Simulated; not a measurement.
# Ag2Cl3: a trial structure relaxed, part 2 of 3

Where does Ag2Cl3 go from the start given, tetradymite type (R-3m, No. 166)?

DFT PBE, scalar-relativistic, plane waves, PAW. The steps go on from the part before.

## Step 3: Rough relaxation on the coarse mesh

File input.yaml:

```yaml
crystal:
  lattice:
    - [1.9312449613, 1.1150047983, 8.9523000306]
    - [-1.9312449613, 1.1150047983, 8.9523000306]
    - [0.0, -2.2300095966, 8.9523000306]
  atoms:
    - { symbol: Ag, position: [0.4, 0.4, 0.4] }
    - { symbol: Ag, position: [0.6, 0.6, 0.6] }
    - { symbol: Cl, position: [0.0, 0.0, 0.0] }
    - { symbol: Cl, position: [0.2095, 0.2095, 0.2095] }
    - { symbol: Cl, position: [0.7905, 0.7905, 0.7905] }
basis:
  ecutwfc: 420
kpoints:
  mp_grid: { grid: [6, 6, 6] }
hamiltonian:
  xc: pbe
scf:
  occupations: { method: gaussian, width: 0.1 }
  lower_state_search: "off"
output:
  forces: true
  stress: true
  eigenvalues: true
relax:
  adjacent_minimum: "off"
  f_tol: 0.04
  max_steps: 70
  cell: { stress_tol: 0.4 }
```

The run is started by

```console
dft run input.yaml --threads 1 --pin off --max-ram 2560MiB --backend cpu --events-out ev --progress --plain --runs-dir out
```

The log of the run:

```text
Warning: RAYON_NUM_THREADS=1 ignored (pool sized by the plan → 1); use --threads N
basis.fft_grid_basis auto: the FFT boxes are laid along the combinations [[1, 0, -1], [0, 1, -1], [0, 0, 1]] of the cell's own vectors, 3.862, 3.862 and 9.226 Å long. The dense box has 27×27×64 points. Along the cell's own vectors, as sized, it would have 64×64×64, 5.62 times as many. Of the 12 symmetry operations that the crystal satisfies within crystal.symmetry.tolerance (time reversal apart; of a slab, those that keep its plane) the dense box along the cell's own vectors carries 12, and the one as laid loses 8 of those. basis.fft_grid_basis: typed keeps the cell's own vectors: state it where this run's energies or levels are differenced outside the engine with another run's, or held beside a run that keeps those vectors.
Engine: dft, aarch64-unknown-linux-gnu
Pseudopotentials: kind: paw
Pseudopotential: Ag, paw, valence charge 19, recommended cutoff 420 eV (normal), Ag.paw
Pseudopotential: Cl, paw, valence charge 7, recommended cutoff 420 eV (normal), Cl.paw
Functional definition: PBE
  parameter kappa = 0.804
  parameter beta = 0.06672455060314922
  exchange = pbe_x(kappa = kappa, mu = beta*pi^2/3)
  correlation = pbe_c(beta = beta)
Crystal: 5 atoms, lattice volume = 115.664 Å³
Basis set: ecut = 420 eV, 2279 PW (Γ), FFT grids on a1−a3, a2−a3, a3, exchange–correlation on 54×54×128 points (8 copies of the dense FFT grid, shifted against one another)
Bands: 36, of which v1, the nominal top of the filled ones, is band 30 counted from 1 (29 counted from 0)
Symmetry: 12 space group operations
Space group: R-3m (ITA 166), of the structure as read, at distance tolerance 4.9e-5 Å
k-points: 32 of 216
Non-local potential: Ag, projectors of the file, l = 0: 3, l = 1: 2, l = 2: 2, l = 3: 1
Non-local potential: Cl, projectors of the file, l = 0: 2, l = 1: 2, l = 2: 2
PAW form: soft (Blöchl's): semilocal exchange-correlation on the pseudo side does not see the compensation charge
PAW one-centre angular grid: Ag, 590 points (default); XC on 64 Gauss nodes
PAW one-centre angular grid: Cl, 110 points (default); XC on 64 Gauss nodes
Initial density: superposition of atomic densities (neutral atoms: chi_scale 0, normalization atom), corrected by the library's trained network
Initial wavefunctions: pseudopotential atomic-orbital guess
Functional: x = pbe(κ = 0.804, μ = 0.2195149727645171), c = pbe(β = 0.06672455060314922)
SCF iter   1: F=—  HF=-18421.090548 eV  |F-HF|=—  |Δ(HF+E_count)|=         —  Δρ=2.61e-3  dr2=2.78e-2  ethr=1.77e-3  ⟨swp⟩=5.8  Hψ=4081  notcnv=0
preconditioner: auto → LDOS  [metal: Δε(μ)=0.007 eV  Ē_g=10.047 eV  σ=0.100 eV  W_gap=0.04  n_scr=30 (ndim 8)  ℏωp=22.6 eV  f_vac=0.046  D(μ)=8.11/eV (n_scr^D=88)  β→1.0]
SCF iter   2: F=—  HF=-18421.091165 eV  |F-HF|=—  |Δ(HF+E_count)|=   6.17e-4  Δρ=1.72e-3  dr2=1.38e-2  ethr=4.71e-5  ⟨swp⟩=1.7  Hψ=1726  notcnv=0
SCF iter   3: F=—  HF=-18421.090033 eV  |F-HF|=—  |Δ(HF+E_count)|=   1.13e-3  Δρ=1.20e-3  dr2=6.47e-3  ethr=2.35e-5  ⟨swp⟩=1.0  Hψ=1095  notcnv=0
SCF iter   4: F=—  HF=-18421.089132 eV  |F-HF|=—  |Δ(HF+E_count)|=   9.01e-4  Δρ=4.74e-4  dr2=3.13e-4  ethr=1.10e-5  ⟨swp⟩=2.5  Hψ=1544  notcnv=0
SCF iter   5: F=—  HF=-18421.089086 eV  |F-HF|=—  |Δ(HF+E_count)|=   4.56e-5  Δρ=1.29e-4  dr2=3.51e-5  ethr=5.31e-7  ⟨swp⟩=2.0  Hψ=1704  notcnv=0
SCF iter   6: F=—  HF=-18421.089104 eV  |F-HF|=—  |Δ(HF+E_count)|=   1.80e-5  Δρ=8.89e-5  dr2=1.17e-5  ethr=5.95e-8  ⟨swp⟩=2.0  Hψ=1677  notcnv=0
SCF iter   7: F=—  HF=-18421.089103 eV  |F-HF|=—  |Δ(HF+E_count)|=   1.02e-6  Δρ=5.49e-5  dr2=6.50e-6  ethr=1.98e-8  ⟨swp⟩=1.1  Hψ=1128  notcnv=0
SCF iter   8: F=—  HF=-18421.089102 eV  |F-HF|=—  |Δ(HF+E_count)|=   1.22e-6  Δρ=3.33e-5  dr2=1.67e-6  ethr=1.10e-8  ⟨swp⟩=1.9  Hψ=1605  notcnv=0
SCF iter   9: F=-18421.089102 eV  HF=-18421.089102 eV  |F-HF|=1.67e-8  |Δ(HF+E_count)|=   3.90e-7  Δρ=5.88e-6  dr2=5.18e-8  ethr=1.69e-10  ⟨swp⟩=8.0  Hψ=5550  notcnv=0
SCF 1 converged in 9 iterations: F = -18421.089102 eV  dr2 = 5.18e-8
relax step   1: F+E_penalty+E_count = -18421.08910185 eV  Δ(F+E_penalty+E_count) = +0.000e0 eV  max|allowed force component| = 9.277e-1 eV/Å  Δτ_max = 0.0000 Å  P = -1.977 GPa  Ω = 115.664 Å³  (9 SCF iters, dr2 threshold 1.00e-7 eV, accepted)
Crystal: 5 atoms, lattice volume = 114.941 Å³
Basis set: ecut = 420 eV, 2261 PW (Γ), FFT grids on a1−a3, a2−a3, a3, exchange–correlation on 54×54×128 points (8 copies of the dense FFT grid, shifted against one another)
Initial density: handed on by an earlier stage of this run
Initial wavefunctions: those handed on with the density
iter 1 solved again at ethr=3.08e-4 eV; its pass at ethr=3.10e-3 eV (dr2=1.82e-1 eV) is discarded
SCF iter   1: F=—  HF=-18421.374469 eV  |F-HF|=—  |Δ(HF+E_count)|=         —  Δρ=8.48e-3  dr2=1.70e-1  ethr=3.08e-4  ⟨swp⟩=1.0  Hψ=5420  notcnv=0
preconditioner: auto → LDOS  [metal: Δε(μ)=0.020 eV  Ē_g=10.366 eV  σ=0.100 eV  W_gap=0.11  n_scr=30 (ndim 8)  ℏωp=22.7 eV  f_vac=0.072  D(μ)=8.45/eV (n_scr^D=94)  β→1.0]
SCF iter   2: F=—  HF=-18421.352733 eV  |F-HF|=—  |Δ(HF+E_count)|=   2.17e-2  Δρ=6.00e-3  dr2=5.79e-2  ethr=2.88e-4  ⟨swp⟩=2.0  Hψ=2004  notcnv=0
SCF iter   3: F=—  HF=-18421.345795 eV  |F-HF|=—  |Δ(HF+E_count)|=   6.94e-3  Δρ=3.14e-3  dr2=4.05e-2  ethr=9.82e-5  ⟨swp⟩=2.1  Hψ=1776  notcnv=0
SCF iter   4: F=—  HF=-18421.342973 eV  |F-HF|=—  |Δ(HF+E_count)|=   2.82e-3  Δρ=2.83e-3  dr2=2.26e-2  ethr=6.87e-5  ⟨swp⟩=1.0  Hψ=1152  notcnv=0
SCF iter   5: F=—  HF=-18421.339497 eV  |F-HF|=—  |Δ(HF+E_count)|=   3.48e-3  Δρ=1.10e-3  dr2=3.82e-3  ethr=3.83e-5  ⟨swp⟩=1.0  Hψ=1168  notcnv=0
SCF iter   6: F=—  HF=-18421.338998 eV  |F-HF|=—  |Δ(HF+E_count)|=   4.99e-4  Δρ=4.28e-4  dr2=2.47e-4  ethr=6.48e-6  ⟨swp⟩=1.9  Hψ=1224  notcnv=0
SCF iter   7: F=—  HF=-18421.338998 eV  |F-HF|=—  |Δ(HF+E_count)|=   1.82e-7  Δρ=1.75e-4  dr2=6.74e-5  ethr=4.19e-7  ⟨swp⟩=2.7  Hψ=1846  notcnv=0
SCF iter   8: F=—  HF=-18421.338993 eV  |F-HF|=—  |Δ(HF+E_count)|=   4.54e-6  Δρ=1.28e-4  dr2=3.62e-5  ethr=1.14e-7  ⟨swp⟩=1.0  Hψ=1145  notcnv=0
SCF iter   9: F=—  HF=-18421.338986 eV  |F-HF|=—  |Δ(HF+E_count)|=   7.58e-6  Δρ=5.63e-5  dr2=5.83e-6  ethr=6.13e-8  ⟨swp⟩=2.3  Hψ=1663  notcnv=0
SCF iter  10: F=-18421.338984 eV  HF=-18421.338985 eV  |F-HF|=3.38e-7  |Δ(HF+E_count)|=   1.23e-6  Δρ=1.72e-5  dr2=4.73e-7  ethr=8.47e-10  ⟨swp⟩=3.6  Hψ=4701  notcnv=0
SCF 2 converged in 10 iterations: F = -18421.338984 eV  dr2 = 4.73e-7
relax step   2: F+E_penalty+E_count = -18421.33898429 eV  Δ(F+E_penalty+E_count) = -2.499e-1 eV  max|allowed force component| = 3.606e-1 eV/Å  Δτ_max = 0.1946 Å  P = -0.099 GPa  Ω = 114.941 Å³  energy of the carried Pulay correction = +1.214e-4 eV  (10 SCF iters, dr2 threshold 5.00e-7 eV, accepted)
Crystal: 5 atoms, lattice volume = 119.060 Å³
Basis set: ecut = 420 eV, 2345 PW (Γ), FFT grids on a1−a3, a2−a3, a3, exchange–correlation on 54×54×128 points (8 copies of the dense FFT grid, shifted against one another)
iter 1 solved again at ethr=2.08e-4 eV; its pass at ethr=3.10e-3 eV (dr2=1.23e-1 eV) is discarded
SCF iter   1: F=—  HF=-18421.460144 eV  |F-HF|=—  |Δ(HF+E_count)|=         —  Δρ=8.83e-3  dr2=1.23e-1  ethr=2.08e-4  ⟨swp⟩=1.0  Hψ=5472  notcnv=0
preconditioner: auto → LDOS  [metal: Δε(μ)=0.005 eV  Ē_g=10.478 eV  σ=0.100 eV  W_gap=0.03  n_scr=30 (ndim 8)  ℏωp=22.3 eV  f_vac=0.125  D(μ)=6.39/eV (n_scr^D=50)  β→1.0]
SCF iter   2: F=—  HF=-18421.441372 eV  |F-HF|=—  |Δ(HF+E_count)|=   1.88e-2  Δρ=6.29e-3  dr2=5.34e-2  ethr=2.08e-4  ⟨swp⟩=2.0  Hψ=2016  notcnv=0
SCF iter   3: F=—  HF=-18421.426572 eV  |F-HF|=—  |Δ(HF+E_count)|=   1.48e-2  Δρ=2.12e-3  dr2=1.10e-2  ethr=9.06e-5  ⟨swp⟩=2.0  Hψ=1845  notcnv=0
SCF iter   4: F=—  HF=-18421.425473 eV  |F-HF|=—  |Δ(HF+E_count)|=   1.10e-3  Δρ=1.69e-3  dr2=5.48e-3  ethr=1.87e-5  ⟨swp⟩=1.0  Hψ=1152  notcnv=0
SCF iter   5: F=—  HF=-18421.424555 eV  |F-HF|=—  |Δ(HF+E_count)|=   9.18e-4  Δρ=7.19e-4  dr2=1.22e-3  ethr=9.29e-6  ⟨swp⟩=2.7  Hψ=1762  notcnv=0
SCF iter   6: F=—  HF=-18421.424314 eV  |F-HF|=—  |Δ(HF+E_count)|=   2.40e-4  Δρ=3.86e-4  dr2=2.13e-4  ethr=2.06e-6  ⟨swp⟩=2.1  Hψ=1751  notcnv=0
SCF iter   7: F=—  HF=-18421.424277 eV  |F-HF|=—  |Δ(HF+E_count)|=   3.73e-5  Δρ=1.02e-4  dr2=2.14e-5  ethr=3.61e-7  ⟨swp⟩=2.1  Hψ=1742  notcnv=0
SCF iter   8: F=—  HF=-18421.424277 eV  |F-HF|=—  |Δ(HF+E_count)|=   3.86e-7  Δρ=5.20e-5  dr2=1.23e-5  ethr=3.62e-8  ⟨swp⟩=2.1  Hψ=1740  notcnv=0
SCF iter   9: F=—  HF=-18421.424275 eV  |F-HF|=—  |Δ(HF+E_count)|=   1.62e-6  Δρ=3.49e-5  dr2=4.52e-6  ethr=2.08e-8  ⟨swp⟩=1.0  Hψ=1148  notcnv=0
SCF iter  10: F=-18421.424274 eV  HF=-18421.424274 eV  |F-HF|=1.53e-7  |Δ(HF+E_count)|=   7.53e-7  Δρ=1.00e-5  dr2=2.26e-7  ethr=8.47e-10  ⟨swp⟩=3.5  Hψ=4062  notcnv=0
SCF 3 converged in 10 iterations: F = -18421.424274 eV  dr2 = 2.26e-7
relax step   3: F+E_penalty+E_count = -18421.42427399 eV  Δ(F+E_penalty+E_count) = -8.529e-2 eV  max|allowed force component| = 1.144e-1 eV/Å  Δτ_max = 0.1923 Å  P = +0.381 GPa  Ω = 119.060 Å³  energy of the carried Pulay correction = -5.595e-4 eV  (10 SCF iters, dr2 threshold 5.00e-7 eV, accepted)
Crystal: 5 atoms, lattice volume = 124.541 Å³
Basis set: ecut = 420 eV, 2473 PW (Γ), FFT grids on a1−a3, a2−a3, a3, exchange–correlation on 54×54×128 points (8 copies of the dense FFT grid, shifted against one another)
iter 1 solved again at ethr=1.45e-4 eV; its pass at ethr=3.10e-3 eV (dr2=8.54e-2 eV) is discarded
SCF iter   1: F=—  HF=-18421.472358 eV  |F-HF|=—  |Δ(HF+E_count)|=         —  Δρ=7.23e-3  dr2=8.50e-2  ethr=1.45e-4  ⟨swp⟩=1.0  Hψ=5331  notcnv=0
preconditioner: auto → LDOS  [metal: Δε(μ)=0.060 eV  Ē_g=10.413 eV  σ=0.100 eV  W_gap=0.32  n_scr=30 (ndim 8)  ℏωp=21.8 eV  f_vac=0.163  D(μ)=4.82/eV (n_scr^D=42)  β→1.0]
SCF iter   2: F=—  HF=-18421.462748 eV  |F-HF|=—  |Δ(HF+E_count)|=   9.61e-3  Δρ=5.61e-3  dr2=4.85e-2  ethr=1.44e-4  ⟨swp⟩=2.0  Hψ=2016  notcnv=0
SCF iter   3: F=—  HF=-18421.447490 eV  |F-HF|=—  |Δ(HF+E_count)|=   1.53e-2  Δρ=1.44e-3  dr2=4.63e-3  ethr=8.22e-5  ⟨swp⟩=2.0  Hψ=1822  notcnv=0
SCF iter   4: F=—  HF=-18421.446969 eV  |F-HF|=—  |Δ(HF+E_count)|=   5.21e-4  Δρ=1.12e-3  dr2=2.05e-3  ethr=7.85e-6  ⟨swp⟩=2.2  Hψ=1724  notcnv=0
SCF iter   5: F=—  HF=-18421.446634 eV  |F-HF|=—  |Δ(HF+E_count)|=   3.35e-4  Δρ=5.29e-4  dr2=6.25e-4  ethr=3.48e-6  ⟨swp⟩=2.7  Hψ=1888  notcnv=0
SCF iter   6: F=—  HF=-18421.446484 eV  |F-HF|=—  |Δ(HF+E_count)|=   1.50e-4  Δρ=1.38e-4  dr2=4.34e-5  ethr=1.06e-6  ⟨swp⟩=2.0  Hψ=1719  notcnv=0
SCF iter   7: F=—  HF=-18421.446469 eV  |F-HF|=—  |Δ(HF+E_count)|=   1.43e-5  Δρ=5.19e-5  dr2=6.41e-6  ethr=7.35e-8  ⟨swp⟩=2.0  Hψ=1687  notcnv=0
SCF iter   8: F=—  HF=-18421.446469 eV  |F-HF|=—  |Δ(HF+E_count)|=   4.88e-7  Δρ=2.44e-5  dr2=2.88e-6  ethr=1.09e-8  ⟨swp⟩=2.0  Hψ=1742  notcnv=0
SCF iter   9: F=-18421.446468 eV  HF=-18421.446469 eV  |F-HF|=3.51e-7  |Δ(HF+E_count)|=   4.82e-7  Δρ=1.02e-5  dr2=4.07e-7  ethr=8.47e-10  ⟨swp⟩=3.1  Hψ=3985  notcnv=0
SCF 4 converged in 9 iterations: F = -18421.446468 eV  dr2 = 4.07e-7
relax step   4: F+E_penalty+E_count = -18421.44646816 eV  Δ(F+E_penalty+E_count) = -2.219e-2 eV  max|allowed force component| = 1.333e-2 eV/Å  Δτ_max = 0.1500 Å  P = +0.152 GPa  Ω = 124.541 Å³  energy of the carried Pulay correction = -1.429e-3 eV  (9 SCF iters, dr2 threshold 5.00e-7 eV, accepted)
Initial wavefunctions: pseudopotential atomic-orbital guess (no wavefunctions were taken with the density)
iter 1 solved again at ethr=1.56e-7 eV; its pass at ethr=3.10e-3 eV (dr2=9.20e-5 eV) is discarded
SCF iter   1: F=—  HF=-18421.447393 eV  |F-HF|=—  |Δ(HF+E_count)|=         —  Δρ=1.55e-4  dr2=4.16e-6  ethr=1.56e-7  ⟨swp⟩=3.0  Hψ=7250  notcnv=0
preconditioner: auto → LDOS  [metal: Δε(μ)=0.060 eV  Ē_g=10.449 eV  σ=0.100 eV  W_gap=0.32  n_scr=30 (ndim 8)  ℏωp=21.8 eV  f_vac=0.162  D(μ)=4.98/eV (n_scr^D=42)  β→1.0]
SCF iter   2: F=—  HF=-18421.447688 eV  |F-HF|=—  |Δ(HF+E_count)|=   2.95e-4  Δρ=4.97e-5  dr2=1.92e-6  ethr=7.05e-9  ⟨swp⟩=2.0  Hψ=2094  notcnv=0
SCF iter   3: F=—  HF=-18421.447687 eV  |F-HF|=—  |Δ(HF+E_count)|=   1.10e-6  Δρ=1.10e-5  dr2=3.54e-7  ethr=3.25e-9  ⟨swp⟩=2.0  Hψ=2090  notcnv=0
SCF iter   4: F=—  HF=-18421.447687 eV  |F-HF|=—  |Δ(HF+E_count)|=   4.08e-7  Δρ=6.57e-6  dr2=1.16e-7  ethr=6.00e-10  ⟨swp⟩=2.0  Hψ=1679  notcnv=0
SCF iter   5: F=—  HF=-18421.447687 eV  |F-HF|=—  |Δ(HF+E_count)|=  9.79e-10  Δρ=4.42e-6  dr2=6.77e-8  ethr=1.96e-10  ⟨swp⟩=2.7  Hψ=1776  notcnv=0
SCF iter   6: F=—  HF=-18421.447687 eV  |F-HF|=—  |Δ(HF+E_count)|=   7.91e-9  Δρ=1.16e-6  dr2=3.61e-9  ethr=1.15e-10  ⟨swp⟩=2.6  Hψ=1567  notcnv=0
SCF iter   7: F=-18421.447687 eV  HF=-18421.447687 eV  |F-HF|=1.09e-11  |Δ(HF+E_count)|=   2.35e-9  Δρ=2.18e-7  dr2=6.51e-11  ethr=5.42e-12  ⟨swp⟩=4.0  Hψ=3710  notcnv=0
SCF 5 converged in 7 iterations: F = -18421.447687 eV  dr2 = 6.51e-11
relax step   5: F+E_penalty+E_count = -18421.44768711 eV  Δ(F+E_penalty+E_count) = -1.219e-3 eV  max|allowed force component| = 1.362e-2 eV/Å  Δτ_max = 0.0000 Å  P = +0.143 GPa  Ω = 124.541 Å³  stress off target by 2.80e-1 GPa  SCF on the basis re-selected at this cell (its energy is not comparable with the rows above)  (7 SCF iters)
basis re-selected at this cell: Δ(F+E_penalty+E_count) = -1.219e-3 eV, ΔP = -0.008 GPa vs the last step (what re-selecting the basis moved, of the pressure what is left beyond the Pulay correction that the steps carried, after the strain that the cell walked since its last selection, with what the two solves' SCF thresholds leave and, on support functions, any second-order correction that the steps lacked; it is no measure of the basis error at this ecutwfc). This SCF's stress stands 2.80e-1 GPa from its target on what of the cell is left free (relax.cell.stress_tol is 4.00e-1 GPa) and its largest allowed force component is 1.36e-2 eV/Å (relax.f_tol is 4.00e-2 eV/Å): within both
SCF converged after 7 iterations
Free energy (F): -18421.447687 eV
Harris-Foulkes:  -18421.447687 eV  (|F-HF|=1.09e-11)
Internal energy: -18421.422781 eV  (E = F + TS)
E sigma→0 (E₀):  -18421.435234 eV
Entropy (-TS):   -0.024906 eV (-4.981 meV/atom)
Fermi energy:    4.794283 eV
--- Per-component energies (eV) ---
  E_band       = -894.623108
  E_kinetic    = 1533.007961
  E_local      = -8798.621344  (includes V_loc(G=0)·N_el)
  E_nonlocal   = 251.392932
  E_hartree    = 3883.167198
  E_xc         = -685.947764
  E_vxc        = -828.851708  (∫ρ·V_xc dr)
  E_paw        = -9784.911912  (= ΣΔE_a)
  E_vpaw       = -817.885428  (= ΣTr[D̂ρ^β])
  E_aug_tail   = 0.000883  (compensation charges beyond the density's cutoff)
  E_ewald      = -4819.510735
  E_smearing   = -0.024906  (= −TS)
  E_closure    = 0.000000  (closes the sum)
  Σ components = -18421.447687   (vs F -18421.447687, Δ=0.00e0)
--- Forces (eV/Å), atoms counted from 1 ---
  atom   1  Ag     0.00000000     0.00000000     0.01361606
  atom   2  Ag    -0.00000000    -0.00000000    -0.01361606
  atom   3  Cl     0.00000000     0.00000000     0.00000000
  atom   4  Cl    -0.00000000    -0.00000000     0.00373549
  atom   5  Cl     0.00000000     0.00000000    -0.00373549
  max |Σ_I F_I| component: 3.04e-18 eV/Å
--- Stress (GPa, compression-positive) ---
        0.074585       0.000000      -0.000000
        0.000000       0.074585       0.000000
       -0.000000       0.000000       0.280211
  P = ⅓ Tr σ = 0.1431 GPa (1.431 kbar)
--- Band table (eV; the first three rows and the last of 32) ---
  k-point 0: bands = ["-85.2679", "-85.2679", "-48.7755", "-48.7755", "-48.7754", "-48.7754", "-48.7677", "-48.7669", "-9.9211", "-9.2806", "-9.1996", "0.5504", "0.6796", "0.6796", "1.0623", "1.0623", "1.3503", "2.2975", "2.2975", "2.3976", "2.3976", "2.6590", "2.9541", "2.9541", "3.2183", "3.9816", "4.5792", "4.5792", "5.0283", "5.0283", "7.5380", "9.7669", "10.1390", "13.0747", "13.0747", "13.8961"]
  k-point 1: bands = ["-85.2679", "-85.2678", "-48.7760", "-48.7759", "-48.7757", "-48.7755", "-48.7676", "-48.7669", "-9.8411", "-9.2415", "-9.1843", "0.4548", "0.7130", "0.7579", "1.1254", "1.2400", "1.5039", "1.7864", "2.0460", "2.3263", "2.4383", "2.6453", "2.8212", "3.0543", "3.4319", "3.6375", "4.3832", "4.4920", "4.6196", "4.9006", "8.3664", "9.9972", "10.8864", "12.3425", "13.4019", "13.6118"]
  k-point 2: bands = ["-85.2678", "-85.2678", "-48.7768", "-48.7767", "-48.7759", "-48.7757", "-48.7674", "-48.7669", "-9.6773", "-9.1718", "-9.1395", "0.4267", "0.6592", "0.8895", "1.0238", "1.2238", "1.6505", "1.8391", "1.9266", "2.0390", "2.4808", "2.6628", "2.8498", "2.9064", "2.9335", "3.3614", "3.8035", "4.1979", "4.5817", "4.8594", "9.2150", "9.9859", "11.5757", "12.3201", "13.6181", "13.7551"]
  k-point 31: bands = ["-85.2679", "-85.2679", "-48.7755", "-48.7755", "-48.7754", "-48.7754", "-48.7677", "-48.7669", "-9.9114", "-9.3493", "-9.1397", "0.4260", "0.6745", "0.6745", "1.0712", "1.0712", "1.5947", "2.2962", "2.2962", "2.3966", "2.3966", "2.5925", "2.9448", "2.9448", "3.4293", "3.6018", "4.6216", "4.6216", "4.9922", "4.9922", "8.0087", "9.1809", "10.2543", "13.1259", "13.1259", "13.8548"]
--- Relaxed structure (4 steps of the walk, 4 accepted, 1 SCFs on fresh bases) ---
  F+E_penalty+E_count = -18421.44768711 eV   max|allowed force component| = 1.362e-2 eV/Å   (the final SCF, on the basis selected at the relaxed cell)
  cell:  # Å, volume = 124.5406 Å³
    - [1.994805530462013, 1.1517015099931982, 9.03481433787611]
    - [-1.994805530462013, 1.1517015099931982, 9.03481433787611]
    - [-5.893555926588938e-34, -2.3034030199863964, 9.03481433787611]
  atoms:
    - { symbol: Ag, position: [0.39482289976765655, 0.39482289976765655, 0.39482289976765655] }
    - { symbol: Ag, position: [0.6051771002323433, 0.6051771002323433, 0.6051771002323433] }
    - { symbol: Cl, position: [6.200769750959452e-19, 6.200769750959445e-19, 6.20076975095944e-19] }
    - { symbol: Cl, position: [0.22949171386057135, 0.22949171386057135, 0.22949171386057135] }
    - { symbol: Cl, position: [0.7705082861394286, 0.7705082861394286, 0.7705082861394286] }
```

It took 50 s on 1 thread of Arm Neoverse V1, shared host; peak memory 0.43 GiB.

Relaxation path:

| step | energy from step 1 (eV/cell) | largest force component (eV/Å) | pressure (GPa) | volume (Å³) |
| --- | --- | --- | --- | --- |
| 1 | 0.0000 | 0.9277 | -1.98 | 115.66 |
| 2 | -0.2499 | 0.3606 | -0.10 | 114.94 |
| 3 | -0.3352 | 0.1144 | 0.38 | 119.06 |
| 4 | -0.3574 | 0.0133 | 0.15 | 124.54 |
| 5 | -0.3586 | 0.0136 | 0.14 | 124.54 |

Step 1 is the start. Step 5 repeats the geometry before it on a plane-wave basis chosen anew for that cell, so its energy need not be comparable with the rows above.

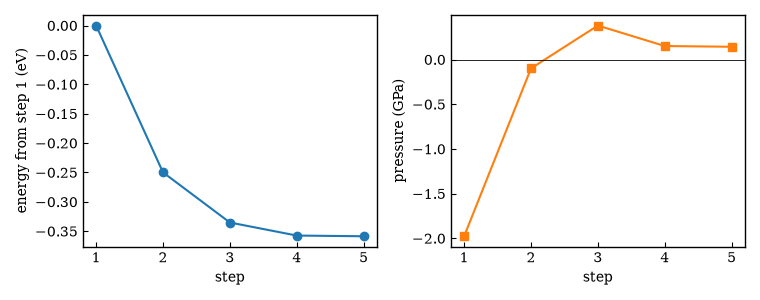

Energy and pressure along the relaxation.

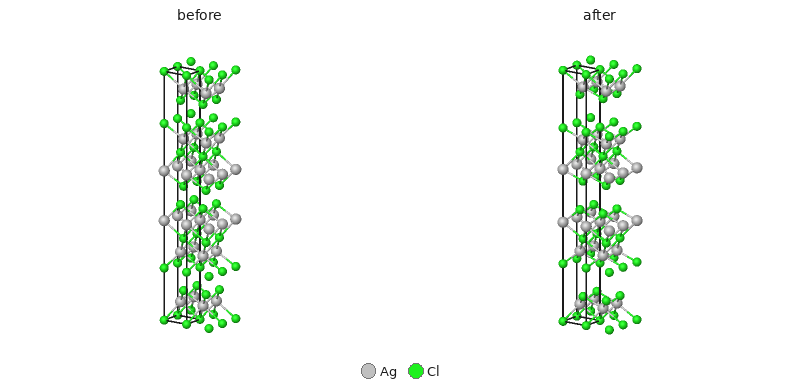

Before and after, at one scale.

Lengths and angles in the start's conventional setting:

|  | before | after | change |
| --- | --- | --- | --- |
| a (Å) | 3.862 | 3.990 | +3.3 % |
| b (Å) | 3.862 | 3.990 | +3.3 % |
| c (Å) | 26.857 | 27.104 | +0.9 % |
| volume (Å³/atom) | 23.13 | 24.91 | +7.7 % |
| shortest distance (Å) | 2.707 | 2.574 | -4.9 % |
| space group (0.01 Å) | R-3m | R-3m | same |

Forces and stress were held to the start's 12 operations: a distortion of lower symmetry was not tested.

[end of part 2 of 3]
